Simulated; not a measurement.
# AlC5: one candidate of a structure search, part 3 of 3

Aim: relax a trial structure of AlC5 and see where it ends.

DFT PBE, scalar-relativistic, plane waves, PAW. Earlier steps stand in the parts before.

## Step 5: Spin check on a coarse mesh

input.yaml reads:

```yaml
crystal:
  lattice:
    - [3.3899132115, 0.0, 0.0]
    - [-1.6949566057, 2.9357509578, 0.0]
    - [0.0, 0.0, 7.7428427901]
  atoms:
    - { symbol: Al, position: [0.0, 0.0, 0.0] }
    - { symbol: C, position: [0.3333333333, 0.6666666667, 0.0], spin: 1.0 }
    - { symbol: C, position: [0.6666666667, 0.3333333333, 0.0], spin: 1.0 }
    - { symbol: C, position: [0.5, 0.0, 0.5], spin: 1.0 }
    - { symbol: C, position: [0.5, 0.5, 0.5], spin: 1.0 }
    - { symbol: C, position: [0.0, 0.5, 0.5], spin: 1.0 }
basis:
  ecutwfc: 420
kpoints:
  mp_grid: { grid: [6, 6, 2] }
hamiltonian:
  xc: pbe
scf:
  occupations: { method: gaussian, width: 0.1 }
  lower_state_search: "off"
output:
  forces: true
  stress: true
  eigenvalues: true
  populations: true
magnetization:
  spin_polarized: true
```

On the command line:

```sh
dft run input.yaml --threads 1 --pin off --max-ram 2560MiB --backend cpu --events-out ev --progress --plain --runs-dir out
```

Log (excerpt; [...] marks lines left out):

```text
[...]
SCF converged after 16 iterations
Magnetization: -0.0000 μB (11.5000 up, 11.5000 down)
Absolute magnetization: 0.0000 μB (∫|ρ↑−ρ↓|, with the PAW one-centre terms)
Spin contamination: 0.0000 ħ² per cell (⟨S²⟩ above its minimum at these occupations)
[...]
--- Löwdin populations: 6 sites ---
  site symbol       q [e]    m [muB]
     0     Al      1.6984    -0.0000
     1      C      4.5304    -0.0000
     2      C      4.5304    -0.0000
     3      C      3.9971    -0.0000
     4      C      3.9971    -0.0000
     5      C      3.9971    -0.0000
  spilling = 0.010841 (of n_electrons = 23.000000)
```

It took 5.1 s on 1 thread of Arm Neoverse V1, shared host; peak memory 0.31 GiB.

By site:

```tsv
atom	Löwdin electrons
Al1	1.70
C2	4.53
C3	4.53
C4	4.00
C5	4.00
C6	4.00
```

The Löwdin counts miss 0.25 of the 23 electrons, which the atomic orbitals do not span, so they are no charges.

The same cell is solved with trial moments on C. The largest site moment that stays is 0.00 μB and the cell's total 0.00 μB. The workflow keeps spin only above 0.25 μB on a site, so the next run goes without spin.

## Step 6: Relaxation on the finer mesh

The end of the coarse run is made exact in the group found at a tolerance of 0.06 Å and reduced to its primitive cell.

input.yaml reads:

```yaml
crystal:
  lattice:
    - [3.3899132115, 0.0, 0.0]
    - [-1.6949566057, 2.9357509578, 0.0]
    - [0.0, 0.0, 7.7428427901]
  atoms:
    - { symbol: Al, position: [0.0, 0.0, 0.0] }
    - { symbol: C, position: [0.3333333333, 0.6666666667, 0.0] }
    - { symbol: C, position: [0.6666666667, 0.3333333333, 0.0] }
    - { symbol: C, position: [0.5, 0.0, 0.5] }
    - { symbol: C, position: [0.5, 0.5, 0.5] }
    - { symbol: C, position: [0.0, 0.5, 0.5] }
basis:
  ecutwfc: 420
kpoints:
  mp_grid: { grid: [12, 12, 6] }
hamiltonian:
  xc: pbe
scf:
  occupations: { method: gaussian, width: 0.1 }
output:
  forces: true
  stress: true
  eigenvalues: true
relax:
  adjacent_minimum: "off"
  f_tol: 0.01
  max_steps: 80
  cell: { stress_tol: 0.05 }
```

On the command line:

```sh
dft run input.yaml --threads 1 --pin off --max-ram 2560MiB --backend cpu --events-out ev --progress --plain --runs-dir out
```

Log:

```text
Warning: RAYON_NUM_THREADS=1 ignored (pool sized by the plan → 1); use --threads N
[... 9 set-up lines as earlier in the session ...]
Crystal: 6 atoms, lattice volume = 77.056 Å³
Basis set: ecut = 420 eV, 1489 PW (Γ), exchange–correlation on 48×48×108 points (8 copies of the dense FFT grid, shifted against one another)
Bands: 18, of which v1, the nominal top of the filled ones, is band 12 counted from 1 (11 counted from 0)
[... 1 set-up line as earlier in the session ...]
Space group: P6/mmm (ITA 191), of the structure as read, at distance tolerance 4.3e-5 Å
k-points: 76 of 864
[... 8 set-up lines as earlier in the session ...]
SCF iter   1: F=—  HF=-1775.830268 eV  |F-HF|=—  |Δ(HF+E_count)|=         —  Δρ=2.20e-2  dr2=6.44e-1  ethr=1.77e-3  ⟨swp⟩=5.5  Hψ=7322  notcnv=0
preconditioner: auto → LDOS  [metal: Δε(μ)=0.035 eV  Ē_g=10.068 eV  σ=0.100 eV  W_gap=0.19  n_scr=10 (ndim 8)  ℏωp=20.3 eV  f_vac=0.043  D(μ)=3.42/eV (n_scr^D=36)  β→1.0]
SCF iter   2: F=—  HF=-1775.752121 eV  |F-HF|=—  |Δ(HF+E_count)|=   7.81e-2  Δρ=5.45e-3  dr2=8.80e-3  ethr=1.77e-3  ⟨swp⟩=3.0  Hψ=3122  notcnv=0  defer=80
SCF iter   3: F=—  HF=-1775.757474 eV  |F-HF|=—  |Δ(HF+E_count)|=   5.35e-3  Δρ=5.11e-4  dr2=2.68e-4  ethr=3.83e-5  ⟨swp⟩=2.0  Hψ=2238  notcnv=0  defer=83
SCF iter   4: F=—  HF=-1775.757547 eV  |F-HF|=—  |Δ(HF+E_count)|=   7.31e-5  Δρ=1.63e-4  dr2=2.11e-5  ethr=1.16e-6  ⟨swp⟩=2.7  Hψ=2192  notcnv=0  defer=83
SCF iter   5: F=—  HF=-1775.757503 eV  |F-HF|=—  |Δ(HF+E_count)|=   4.41e-5  Δρ=2.10e-5  dr2=5.36e-7  ethr=9.19e-8  ⟨swp⟩=2.4  Hψ=2110  notcnv=0  defer=83
SCF iter   6: F=-1775.757503 eV  HF=-1775.757503 eV  |F-HF|=2.58e-8  |Δ(HF+E_count)|=   8.29e-8  Δρ=5.65e-6  dr2=4.40e-8  ethr=4.35e-10  ⟨swp⟩=8.3  Hψ=6858  notcnv=0
SCF 1 converged in 6 iterations: F = -1775.757503 eV  dr2 = 4.40e-8
relax step   1: F+E_penalty+E_count = -1775.75750325 eV  Δ(F+E_penalty+E_count) = +0.000e0 eV  max|allowed force component| = 1.431e-15 eV/Å  Δτ_max = 0.0000 Å  P = -2.530 GPa  Ω = 77.056 Å³  (6 SCF iters, dr2 threshold 1.00e-7 eV, accepted)
Crystal: 6 atoms, lattice volume = 76.859 Å³
Initial density: handed on by an earlier stage of this run
Initial wavefunctions: those handed on with the density
iter 1 solved again at ethr=2.26e-5 eV; its pass at ethr=3.10e-3 eV (dr2=5.19e-3 eV) is discarded
SCF iter   1: F=—  HF=-1775.768645 eV  |F-HF|=—  |Δ(HF+E_count)|=         —  Δρ=1.30e-3  dr2=5.31e-3  ethr=2.26e-5  ⟨swp⟩=2.5  Hψ=9009  notcnv=0
preconditioner: auto → LDOS  [metal: Δε(μ)=0.027 eV  Ē_g=10.160 eV  σ=0.100 eV  W_gap=0.15  n_scr=10 (ndim 8)  ℏωp=20.3 eV  f_vac=0.035  D(μ)=2.77/eV (n_scr^D=24)  β→1.0]
SCF iter   2: F=—  HF=-1775.768066 eV  |F-HF|=—  |Δ(HF+E_count)|=   5.79e-4  Δρ=2.96e-4  dr2=4.93e-5  ethr=2.26e-5  ⟨swp⟩=1.9  Hψ=1860  notcnv=0
SCF iter   3: F=—  HF=-1775.768028 eV  |F-HF|=—  |Δ(HF+E_count)|=   3.76e-5  Δρ=5.56e-5  dr2=3.63e-6  ethr=2.61e-9  ⟨swp⟩=7.7  Hψ=7400  notcnv=0
SCF iter   4: F=-1775.768028 eV  HF=-1775.768028 eV  |F-HF|=3.22e-8  |Δ(HF+E_count)|=   1.17e-7  Δρ=1.18e-5  dr2=1.12e-7  ethr=2.61e-9  ⟨swp⟩=5.7  Hψ=6011  notcnv=0
SCF 2 converged in 4 iterations: F = -1775.768028 eV  dr2 = 1.12e-7
relax step   2: F+E_penalty+E_count = -1775.76802836 eV  Δ(F+E_penalty+E_count) = -1.053e-2 eV  max|allowed force component| = 1.258e-15 eV/Å  Δτ_max = 0.0000 Å  P = -1.555 GPa  Ω = 76.859 Å³  energy of the carried Pulay correction = +3.054e-4 eV  (4 SCF iters, dr2 threshold 6.00e-7 eV, accepted)
Crystal: 6 atoms, lattice volume = 76.789 Å³
Basis set: ecut = 420 eV, 1515 PW (Γ), exchange–correlation on 48×48×108 points (8 copies of the dense FFT grid, shifted against one another)
iter 1 solved again at ethr=2.27e-5 eV; its pass at ethr=3.10e-3 eV (dr2=5.23e-3 eV) is discarded
SCF iter   1: F=—  HF=-1775.775027 eV  |F-HF|=—  |Δ(HF+E_count)|=         —  Δρ=1.70e-3  dr2=5.21e-3  ethr=2.27e-5  ⟨swp⟩=1.2  Hψ=9197  notcnv=0
preconditioner: auto → LDOS  [metal: Δε(μ)=0.034 eV  Ē_g=10.269 eV  σ=0.100 eV  W_gap=0.19  n_scr=10 (ndim 8)  ℏωp=20.3 eV  f_vac=0.046  D(μ)=2.38/eV (n_scr^D=22)  β→1.0]
SCF iter   2: F=—  HF=-1775.774155 eV  |F-HF|=—  |Δ(HF+E_count)|=   8.72e-4  Δρ=4.52e-4  dr2=1.65e-4  ethr=2.26e-5  ⟨swp⟩=2.5  Hψ=2052  notcnv=0
SCF iter   3: F=—  HF=-1775.774141 eV  |F-HF|=—  |Δ(HF+E_count)|=   1.45e-5  Δρ=6.55e-5  dr2=3.46e-6  ethr=7.19e-7  ⟨swp⟩=2.0  Hψ=2087  notcnv=0
SCF iter   4: F=-1775.774143 eV  HF=-1775.774143 eV  |F-HF|=4.67e-8  |Δ(HF+E_count)|=   1.95e-6  Δρ=1.50e-5  dr2=1.61e-7  ethr=2.61e-9  ⟨swp⟩=7.1  Hψ=6594  notcnv=0
SCF 3 converged in 4 iterations: F = -1775.774143 eV  dr2 = 1.61e-7
relax step   3: F+E_penalty+E_count = -1775.77414257 eV  Δ(F+E_penalty+E_count) = -6.114e-3 eV  max|allowed force component| = 1.456e-15 eV/Å  Δτ_max = 0.0000 Å  P = +0.196 GPa  Ω = 76.789 Å³  energy of the carried Pulay correction = +2.373e-4 eV  (4 SCF iters, dr2 threshold 6.00e-7 eV, accepted)
Crystal: 6 atoms, lattice volume = 76.873 Å³
iter 1 solved again at ethr=8.15e-7 eV; its pass at ethr=3.10e-3 eV (dr2=1.87e-4 eV) is discarded
SCF iter   1: F=—  HF=-1775.774128 eV  |F-HF|=—  |Δ(HF+E_count)|=         —  Δρ=2.45e-4  dr2=1.91e-4  ethr=8.15e-7  ⟨swp⟩=1.0  Hψ=7833  notcnv=0
preconditioner: auto → LDOS  [metal: Δε(μ)=0.053 eV  Ē_g=10.249 eV  σ=0.100 eV  W_gap=0.28  n_scr=10 (ndim 8)  ℏωp=20.3 eV  f_vac=0.044  D(μ)=2.42/eV (n_scr^D=22)  β→1.0]
SCF iter   2: F=—  HF=-1775.774055 eV  |F-HF|=—  |Δ(HF+E_count)|=   7.31e-5  Δρ=5.39e-5  dr2=1.96e-6  ethr=8.15e-7  ⟨swp⟩=1.8  Hψ=1848  notcnv=0
SCF iter   3: F=-1775.774055 eV  HF=-1775.774055 eV  |F-HF|=1.86e-8  |Δ(HF+E_count)|=   4.33e-7  Δρ=7.22e-6  dr2=5.40e-8  ethr=8.77e-10  ⟨swp⟩=6.2  Hψ=6323  notcnv=0
SCF 4 converged in 3 iterations: F = -1775.774055 eV  dr2 = 5.40e-8
relax step   4: F+E_penalty+E_count = -1775.77405497 eV  Δ(F+E_penalty+E_count) = +8.760e-5 eV  max|allowed force component| = 2.294e-15 eV/Å  Δτ_max = 0.0000 Å  P = +0.012 GPa  Ω = 76.873 Å³  energy of the carried Pulay correction = +7.380e-5 eV  (3 SCF iters, dr2 threshold 2.02e-7 eV, accepted)
Crystal: 6 atoms, lattice volume = 76.932 Å³
iter 1 solved again at ethr=2.03e-7 eV; its pass at ethr=3.10e-3 eV (dr2=4.68e-5 eV) is discarded
SCF iter   1: F=—  HF=-1775.773982 eV  |F-HF|=—  |Δ(HF+E_count)|=         —  Δρ=9.20e-5  dr2=4.60e-5  ethr=2.03e-7  ⟨swp⟩=2.7  Hψ=8711  notcnv=0
preconditioner: auto → LDOS  [metal: Δε(μ)=0.053 eV  Ē_g=10.248 eV  σ=0.100 eV  W_gap=0.28  n_scr=10 (ndim 8)  ℏωp=20.3 eV  f_vac=0.045  D(μ)=2.42/eV (n_scr^D=22)  β→1.0]
SCF iter   2: F=—  HF=-1775.773930 eV  |F-HF|=—  |Δ(HF+E_count)|=   5.24e-5  Δρ=1.42e-5  dr2=1.66e-7  ethr=2.00e-7  ⟨swp⟩=1.0  Hψ=1368  notcnv=0
SCF iter   3: F=—  HF=-1775.773930 eV  |F-HF|=—  |Δ(HF+E_count)|=   7.45e-7  Δρ=4.02e-6  dr2=1.90e-8  ethr=7.20e-10  ⟨swp⟩=2.0  Hψ=2152  notcnv=0
SCF iter   4: F=—  HF=-1775.773930 eV  |F-HF|=—  |Δ(HF+E_count)|=   5.45e-9  Δρ=8.68e-7  dr2=7.02e-10  ethr=8.27e-11  ⟨swp⟩=2.0  Hψ=2057  notcnv=0
SCF iter   5: F=-1775.773930 eV  HF=-1775.773930 eV  |F-HF|=1.46e-11  |Δ(HF+E_count)|=  2.22e-10  Δρ=1.37e-7  dr2=2.82e-11  ethr=1.00e-12  ⟨swp⟩=5.0  Hψ=4798  notcnv=0
SCF 5 converged in 5 iterations: F = -1775.773930 eV  dr2 = 2.82e-11
relax step   5: F+E_penalty+E_count = -1775.77393031 eV  Δ(F+E_penalty+E_count) = +1.247e-4 eV  max|allowed force component| = 4.441e-16 eV/Å  Δτ_max = 0.0000 Å  P = +0.004 GPa  Ω = 76.932 Å³  energy of the carried Pulay correction = -5.777e-5 eV  (5 SCF iters, accepted)
Initial wavefunctions: pseudopotential atomic-orbital guess (no wavefunctions were taken with the density)
iter 1 solved again at ethr=8.06e-8 eV; its pass at ethr=3.10e-3 eV (dr2=1.85e-5 eV) is discarded
SCF iter   1: F=—  HF=-1775.774468 eV  |F-HF|=—  |Δ(HF+E_count)|=         —  Δρ=6.61e-5  dr2=3.32e-7  ethr=8.06e-8  ⟨swp⟩=3.1  Hψ=11274  notcnv=0
SCF iter   2: F=—  HF=-1775.774425 eV  |F-HF|=—  |Δ(HF+E_count)|=   4.33e-5  Δρ=6.06e-6  dr2=3.42e-8  ethr=1.45e-9  ⟨swp⟩=2.0  Hψ=2285  notcnv=0
SCF iter   3: F=—  HF=-1775.774425 eV  |F-HF|=—  |Δ(HF+E_count)|=   3.13e-9  Δρ=1.10e-6  dr2=3.17e-10  ethr=1.49e-10  ⟨swp⟩=2.0  Hψ=2138  notcnv=0
SCF iter   4: F=-1775.774425 eV  HF=-1775.774425 eV  |F-HF|=2.96e-12  |Δ(HF+E_count)|=  6.40e-10  Δρ=1.38e-7  dr2=1.18e-11  ethr=1.00e-12  ⟨swp⟩=5.9  Hψ=5867  notcnv=0
SCF 6 converged in 4 iterations: F = -1775.774425 eV  dr2 = 1.18e-11
relax step   6: F+E_penalty+E_count = -1775.77442510 eV  Δ(F+E_penalty+E_count) = -4.948e-4 eV  max|allowed force component| = 2.220e-16 eV/Å  Δτ_max = 0.0000 Å  P = +0.007 GPa  Ω = 76.932 Å³  stress off target by 9.01e-2 GPa  SCF on the basis re-selected at this cell (its energy is not comparable with the rows above)  (4 SCF iters)
basis re-selected at this cell: Δ(F+E_penalty+E_count) = -4.948e-4 eV, ΔP = +0.003 GPa vs the last step (what re-selecting the basis moved, of the pressure what is left beyond the Pulay correction that the steps carried, after the strain that the cell walked since its last selection, with what the two solves' SCF thresholds leave and, on support functions, any second-order correction that the steps lacked; it is no measure of the basis error at this ecutwfc). This SCF's stress stands 9.01e-2 GPa from its target on what of the cell is left free (relax.cell.stress_tol is 5.00e-2 GPa) and its largest allowed force component is 2.22e-16 eV/Å (relax.f_tol is 1.00e-2 eV/Å): not within both, so this SCF does not close the relaxation
Crystal: 6 atoms, lattice volume = 77.455 Å³
Basis set: ecut = 420 eV, 1527 PW (Γ), exchange–correlation on 48×48×108 points (8 copies of the dense FFT grid, shifted against one another)
iter 1 solved again at ethr=1.50e-5 eV; its pass at ethr=3.10e-3 eV (dr2=3.45e-3 eV) is discarded
SCF iter   1: F=—  HF=-1775.773635 eV  |F-HF|=—  |Δ(HF+E_count)|=         —  Δρ=7.77e-4  dr2=3.40e-3  ethr=1.50e-5  ⟨swp⟩=2.6  Hψ=8899  notcnv=0
preconditioner: auto → LDOS  [metal: Δε(μ)=0.041 eV  Ē_g=10.248 eV  σ=0.100 eV  W_gap=0.22  n_scr=10 (ndim 8)  ℏωp=20.2 eV  f_vac=0.054  D(μ)=2.39/eV (n_scr^D=22)  β→1.0]
SCF iter   2: F=—  HF=-1775.773456 eV  |F-HF|=—  |Δ(HF+E_count)|=   1.79e-4  Δρ=1.01e-4  dr2=7.84e-6  ethr=1.48e-5  ⟨swp⟩=1.0  Hψ=1368  notcnv=0
SCF iter   3: F=—  HF=-1775.773416 eV  |F-HF|=—  |Δ(HF+E_count)|=   4.02e-5  Δρ=3.01e-5  dr2=9.50e-7  ethr=8.82e-11  ⟨swp⟩=8.5  Hψ=7940  notcnv=0
SCF iter   4: F=—  HF=-1775.773416 eV  |F-HF|=—  |Δ(HF+E_count)|=   2.52e-7  Δρ=5.66e-6  dr2=3.47e-8  ethr=4.13e-9  ⟨swp⟩=2.0  Hψ=2124  notcnv=0
SCF iter   5: F=-1775.773416 eV  HF=-1775.773416 eV  |F-HF|=4.42e-10  |Δ(HF+E_count)|=   7.82e-9  Δρ=8.61e-7  dr2=9.37e-10  ethr=8.82e-11  ⟨swp⟩=4.1  Hψ=4332  notcnv=0
SCF 7 converged in 5 iterations: F = -1775.773416 eV  dr2 = 9.37e-10
relax step   7: F+E_penalty+E_count = -1775.77341586 eV  Δ(F+E_penalty+E_count) = +1.009e-3 eV  max|allowed force component| = 2.023e-15 eV/Å  Δτ_max = 0.0000 Å  P = +0.009 GPa  Ω = 77.455 Å³  energy of the carried Pulay correction = -1.170e-3 eV  (5 SCF iters, dr2 threshold 2.03e-8 eV, accepted)
iter 1 solved again at ethr=9.28e-8 eV; its pass at ethr=3.10e-3 eV (dr2=2.14e-5 eV) is discarded
SCF iter   1: F=—  HF=-1775.774711 eV  |F-HF|=—  |Δ(HF+E_count)|=         —  Δρ=3.71e-5  dr2=2.22e-7  ethr=9.28e-8  ⟨swp⟩=3.1  Hψ=11260  notcnv=0
preconditioner: auto → LDOS  [metal: Δε(μ)=0.021 eV  Ē_g=10.252 eV  σ=0.100 eV  W_gap=0.12  n_scr=10 (ndim 8)  ℏωp=20.2 eV  f_vac=0.052  D(μ)=2.40/eV (n_scr^D=22)  β→1.0]
SCF iter   2: F=—  HF=-1775.774676 eV  |F-HF|=—  |Δ(HF+E_count)|=   3.57e-5  Δρ=6.01e-6  dr2=3.66e-8  ethr=9.65e-10  ⟨swp⟩=2.0  Hψ=2286  notcnv=0
SCF iter   3: F=—  HF=-1775.774676 eV  |F-HF|=—  |Δ(HF+E_count)|=   5.10e-9  Δρ=1.19e-6  dr2=7.95e-10  ethr=1.59e-10  ⟨swp⟩=2.0  Hψ=2114  notcnv=0
SCF iter   4: F=-1775.774676 eV  HF=-1775.774676 eV  |F-HF|=2.05e-12  |Δ(HF+E_count)|=   1.05e-9  Δρ=1.20e-7  dr2=9.00e-12  ethr=1.00e-12  ⟨swp⟩=6.0  Hψ=5988  notcnv=0
SCF 8 converged in 4 iterations: F = -1775.774676 eV  dr2 = 9.00e-12
relax step   8: F+E_penalty+E_count = -1775.77467577 eV  Δ(F+E_penalty+E_count) = -1.260e-3 eV  max|allowed force component| = 8.882e-16 eV/Å  Δτ_max = 0.0000 Å  P = +0.031 GPa  Ω = 77.455 Å³  stress off target by 4.99e-2 GPa  SCF on the basis re-selected at this cell (its energy is not comparable with the rows above)  (4 SCF iters)
basis re-selected at this cell: Δ(F+E_penalty+E_count) = -1.260e-3 eV, ΔP = +0.022 GPa vs the last step (what re-selecting the basis moved, of the pressure what is left beyond the Pulay correction that the steps carried, after the strain that the cell walked since its last selection, with what the two solves' SCF thresholds leave and, on support functions, any second-order correction that the steps lacked; it is no measure of the basis error at this ecutwfc). This SCF's stress stands 4.99e-2 GPa from its target on what of the cell is left free (relax.cell.stress_tol is 5.00e-2 GPa) and its largest allowed force component is 8.88e-16 eV/Å (relax.f_tol is 1.00e-2 eV/Å): within both
SCF converged after 4 iterations
Free energy (F): -1775.774676 eV
Harris-Foulkes:  -1775.774676 eV  (|F-HF|=2.05e-12)
Internal energy: -1775.762665 eV  (E = F + TS)
E sigma→0 (E₀):  -1775.768670 eV
Entropy (-TS):   -0.012011 eV (-2.002 meV/atom)
Fermi energy:    4.668682 eV
--- Per-component energies (eV) ---
  E_band       = -61.971771
  E_kinetic    = 443.203253
  E_local      = -874.417724  (includes V_loc(G=0)·N_el)
  E_nonlocal   = 148.090136
  E_hartree    = 284.563337
  E_xc         = -273.138567
  E_vxc        = -317.290101  (∫ρ·V_xc dr)
  E_paw        = -958.781033  (= ΣΔE_a)
  E_vpaw       = -30.684090  (= ΣTr[D̂ρ^β])
  E_aug_tail   = 0.000016  (compensation charges beyond the density's cutoff)
  E_ewald      = -545.282082
  E_smearing   = -0.012011  (= −TS)
  E_closure    = -0.000000  (closes the sum)
  Σ components = -1775.774676   (vs F -1775.774676, Δ=0.00e0)
--- Forces (eV/Å), atoms counted from 1 ---
  atom   1  Al     0.00000000     0.00000000     0.00000000
  atom   2  C     -0.00000000     0.00000000     0.00000000
  atom   3  C      0.00000000    -0.00000000     0.00000000
  atom   4  C      0.00000000     0.00000000     0.00000000
  atom   5  C      0.00000000    -0.00000000     0.00000000
  atom   6  C     -0.00000000     0.00000000     0.00000000
  max |Σ_I F_I| component: 2.96e-16 eV/Å
--- Stress (GPa, compression-positive) ---
        0.021381      -0.000000       0.000000
       -0.000000       0.021381       0.000000
        0.000000       0.000000       0.049854
  P = ⅓ Tr σ = 0.0309 GPa (0.309 kbar)
--- Band table (eV; the first three rows and the last of 76) ---
  k-point 0: bands = ["-13.1840", "-11.7335", "-5.6302", "-1.7888", "-0.5359", "-0.5359", "-0.5254", "0.1701", "0.1701", "1.5606", "2.2927", "2.2927", "3.9585", "3.9585", "7.1696", "8.0030", "8.6310", "8.6310"]
  k-point 1: bands = ["-13.1836", "-11.7342", "-5.6304", "-1.7359", "-0.6039", "-0.5361", "-0.5361", "0.1699", "0.1699", "1.5605", "2.2925", "2.2925", "3.9584", "3.9584", "7.3499", "8.0032", "8.6311", "8.6311"]
  k-point 2: bands = ["-13.1829", "-11.7357", "-5.6304", "-1.6035", "-0.7862", "-0.5360", "-0.5360", "0.1699", "0.1699", "1.5604", "2.2923", "2.2923", "3.9584", "3.9584", "7.8094", "8.0038", "8.6321", "8.6321"]
  k-point 75: bands = ["-10.0629", "-10.0629", "-7.8977", "-7.8977", "-5.0413", "-4.6000", "2.3604", "2.3604", "3.0095", "3.0095", "3.3981", "3.3981", "6.0004", "6.0004", "6.7965", "7.5359", "9.8539", "10.3739"]
--- Relaxed structure (6 steps of the walk, 6 accepted, 2 SCFs on fresh bases) ---
  F+E_penalty+E_count = -1775.77467577 eV   max|allowed force component| = 8.882e-16 eV/Å   (the final SCF, on the basis selected at the relaxed cell)
  cell:  # Å, volume = 77.4547 Å³
    - [3.361794349142467, -2.8628039006259154e-11, 0.0]
    - [-1.680897174546441, 2.9113993086706635, 0.0]
    - [0.0, 0.0, 7.913609756940961]
  atoms:
    - { symbol: Al, position: [1.6849744972214636e-31, 2.077125163562088e-31, 0.0] }
    - { symbol: C, position: [0.33333333333333337, 0.6666666666666669, 0.0] }
    - { symbol: C, position: [0.6666666666666669, 0.33333333333333337, 0.0] }
    - { symbol: C, position: [0.5, 0.0, 0.5] }
    - { symbol: C, position: [0.5, 0.49999999999999994, 0.5] }
    - { symbol: C, position: [5.551115123125783e-17, 0.5, 0.5] }
```

It took 47 s on 1 thread of Arm Neoverse V1, shared host; peak memory 0.38 GiB.

Relaxation path:

| step | energy from step 1 (eV/cell) | largest force component (eV/Å) | pressure (GPa) | volume (Å³) |
| --- | --- | --- | --- | --- |
| 1 | 0.0000 | 0.0000 | -2.53 | 77.06 |
| 2 | -0.0105 | 0.0000 | -1.56 | 76.86 |
| 3 | -0.0166 | 0.0000 | 0.20 | 76.79 |
| 4 | -0.0166 | 0.0000 | 0.01 | 76.87 |
| 5 | -0.0164 | 0.0000 | 0.00 | 76.93 |
| 6 | -0.0169 | 0.0000 | 0.01 | 76.93 |
| 7 | -0.0159 | 0.0000 | 0.01 | 77.45 |
| 8 | -0.0172 | 0.0000 | 0.03 | 77.45 |

Step 1 is the start. Steps 6, 8 each repeat the geometry before them on a plane-wave basis chosen anew, so the energy can jump there without any move.

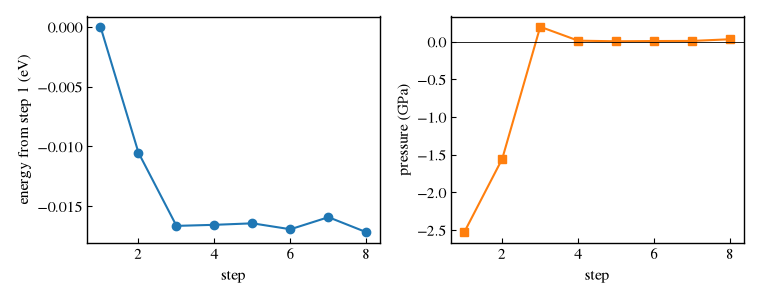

Energy and pressure along the relaxation.

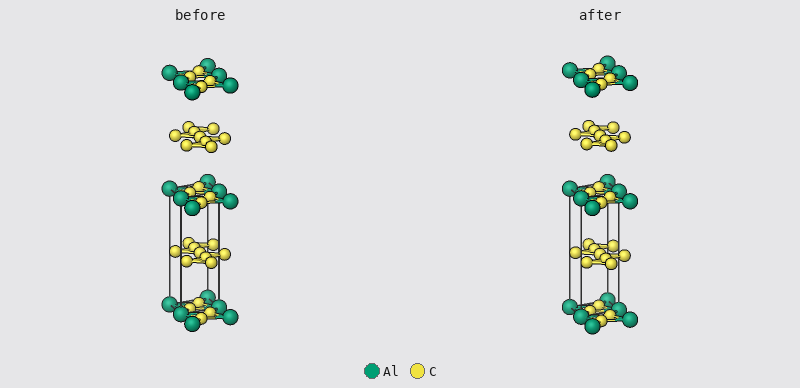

Before and after, at one scale.

|  | before | after | change |
| --- | --- | --- | --- |
| a (Å) | 3.390 | 3.362 | -0.8 % |
| b (Å) | 3.390 | 3.362 | -0.8 % |
| c (Å) | 7.743 | 7.914 | +2.2 % |
| volume (Å³/atom) | 12.84 | 12.91 | +0.5 % |
| shortest distance (Å) | 1.695 | 1.681 | -0.8 % |
| space group (0.01 Å) | P6/mmm | P6/mmm | same |

The run keeps the 24 symmetry operations of the start, so it could not have lowered the symmetry.

## Step 7: What came out

What follows sums up all 3 parts. Changes of volume or cell count from the first structure of part 1.

| quantity | value |
| --- | --- |
| symmetry at the end (tolerance 0.05 Å) | space group P6/mmm (No. 191) |
| conventional cell | a = 3.362 Å, b = 3.362 Å, c = 7.914 Å, α = 90.00°, β = 90.00°, γ = 120.00° |
| volume | 12.91 Å³/atom |
| energy over the elements | +2.74 eV/atom |
| gap on the mesh | none (metal) |

What this shows: The space group P6/mmm (No. 191) is kept, and the volume per atom shrinks by 10.2 % from the first guess. With a positive formation energy it can't be a ground state. No finished test with a distortion of lower symmetry is shown, so the end may be a saddle point. Layers here are held mostly by dispersion, which this level lacks, so their spacing and the stiffness across them are unreliable there. Other magnetic orders were not searched.
